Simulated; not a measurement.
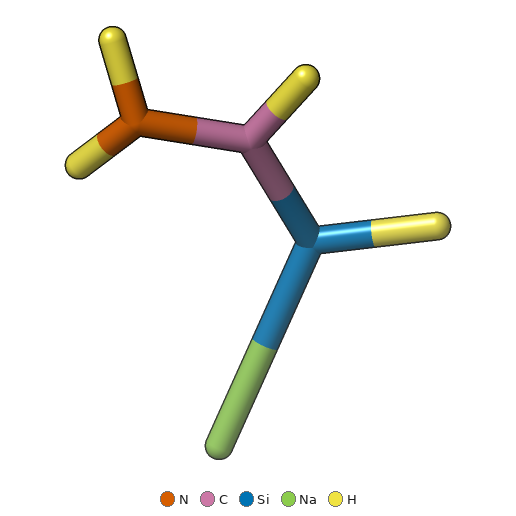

The geometry was computed by an optimisation with PBE0-D4/def2-TZVP. No frequency run is at hand to confirm it as a minimum. Properties computed with RKS PBE0-D4/def2-TZVPP.

**Give the dispersion correction at this level.**

−13.4 kJ/mol.

**What is the HOMO energy (Kohn–Sham orbital)?**

−3.92 eV.

**Estimate the HOMO–LUMO gap.**

2.38 eV.

Cost: the PBE0-D4/def2-TZVPP run behind this (8 atoms in its input) took 3.5 s on 2 threads of Arm Neoverse V2. The host was shared with other jobs. The program was a development build.
